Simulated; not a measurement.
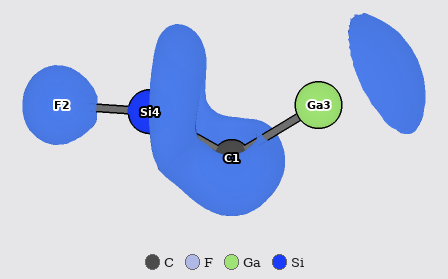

Figure. CFGaSi (charge +1, doublet). Isosurface of the electron localisation function at 0.8 (blue), seen at a tilt. Only the valence region is drawn (cores and ρ < 0.01 e/Å³ removed).

Geometry: B3LYP-D3(BJ)/def2-SVP.

These are results of isolated molecule in a Gaussian basis; Kohn-Sham density functional theory, functional PBE0, not measurements.

> Where are the electrons localised?

The ELF exceeds this value in one region between bonded C–Si atoms (shared pairs), one lobe on Ga, pointing away from the bonds (non-bonding electrons) and one region wrapped around F (its valence shell).

Values along some short contacts:
Si–F (1.58 Å): the ELF peaks at about 0.80 in the valence shell of F, 0.6 Å from its nucleus, and is about 0.50 at the midpoint. C–Si (1.69 Å): the ELF peaks at about 0.80 between the atoms: a covalent bond.

The run behind this (4 atoms in its input) needed 69 s on one thread of Intel Xeon at 2.5 GHz (Skylake/Cascade Lake). The host was shared, so the time is rough. The program was a development build.
